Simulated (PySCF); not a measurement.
Run report: C₇H₅CeN₂ (charge −1), single-point calculation

System: C₇H₅CeN₂, charge −1.
Method: RKS PBE0, Ce lcecp-0-SVP with ECP48, C def2-SVP, H def2-SVP, N def2-SVP; non-relativistic Hamiltonian with a scalar-relativistic core potential; density fitting (PySCF 2.14.0).

It belongs to a series of runs on one base structure; here: finer grid at the relaxed geometry.

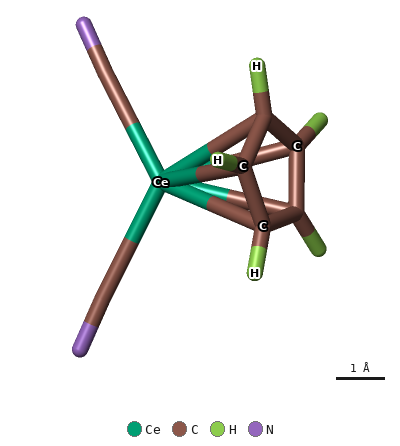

Fig. 1: The structure (stick view, seen at a tilt). Sticks mark near contacts.

Results in brief

- outcome: converged
- total energy: −405.291099 hartree
- HOMO: −3.15 eV
- LUMO: 2.16 eV
- largest force (length of the vector): 0.005 eV/Å
- hardware: 4 threads of Arm Neoverse V2, 24 GiB of memory available, shared host
- wall time: 49 s (CPU time 3.3 min)
- peak memory: 3.8 GiB

Input file
```python
mol = gto.M(atom='''
Ce     0.00000    -0.00226    -0.43837
C      0.00000     1.20226     2.27119
C     -1.14659     0.37051     2.27712
C     -0.70890    -0.97374     2.27815
C      0.70890    -0.97374     2.27815
C      1.14659     0.37051     2.27712
H      0.00000     2.29450     2.30126
H     -2.18564     0.70496     2.28584
H     -1.35400    -1.85474     2.30359
H      1.35400    -1.85474     2.30359
H      2.18564     0.70496     2.28584
C      2.38058     0.00210    -1.81996
N      3.42273     0.00366    -2.35293
C     -2.38058     0.00210    -1.81996
N     -3.42273     0.00366    -2.35293''',
    basis={'Ce': 'lcecp-0-SVP', 'C': 'def2-SVP', 'H': 'def2-SVP', 'N': 'def2-SVP'},
    ecp={'Ce': 'lcecp-0-SVP'},
    charge=-1, spin=0)
mf = dft.RKS(mol, xc='PBE0')
mf.grids.atom_grid = (75, 302)  # f atoms: at least (60, 302), unpruned
mf = mf.density_fit()  # Ce AutoAux, C def2-universal-JKFIT, H def2-universal-JKFIT, N def2-universal-JKFIT
mf.conv_tol = 1e-09; mf.max_cycle = 55
mf.kernel(dm0)
```

The script is an equivalent of the set-up of the self-consistent field. The run itself was carried out by a driver, which started from the orbitals of the step before it where there was one and computed the further properties.

Launch command:
```bash
OMP_NUM_THREADS=4 python <driver script>
```

Log
```
init E= -405.291099099033
  HOMO = -0.115612980744293  LUMO = 0.0795346626310884  gap/eV = 5.31024
cycle= 1 E= -405.291099108907  delta_E= -9.87e-09  |g|= 6.46e-05  |ddm|= 0.00101
  HOMO = -0.115617843875649  LUMO = 0.0795361760067923  gap/eV = 5.31041
cycle= 2 E= -405.291099106572  delta_E= 2.33e-09  |g|= 0.000116  |ddm|= 0.000252
  HOMO = -0.115615931674383  LUMO = 0.079535103965771  gap/eV = 5.31033
cycle= 3 E= -405.291099110068  delta_E= -3.5e-09  |g|= 1.64e-05  |ddm|= 0.000143
  HOMO = -0.115615079591167  LUMO = 0.0795353971657455  gap/eV = 5.31031
cycle= 4 E= -405.291099110121  delta_E= -5.31e-11  |g|= 6.97e-06  |ddm|= 2.06e-05
  HOMO = -0.115615507807736  LUMO = 0.079535115702539  gap/eV = 5.31032
Extra cycle  E= -405.291099110078  delta_E= 4.31e-11  |g|= 1.56e-05  |ddm|= 1.86e-05
converged SCF energy = -405.291099110078
```

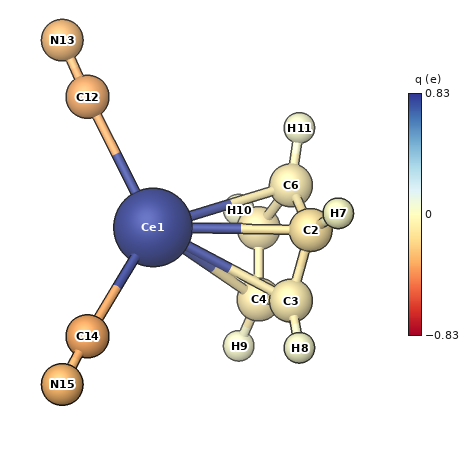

Fig. 2: Mulliken charges, as the colour of each atom (ball-and-stick view, seen at a tilt; atoms are numbered from 1 in the order of the input; Mulliken charges depend strongly on the basis). By element: Ce +0.79, C −0.34 to −0.10, H +0.01 to +0.02 and N −0.29 e.
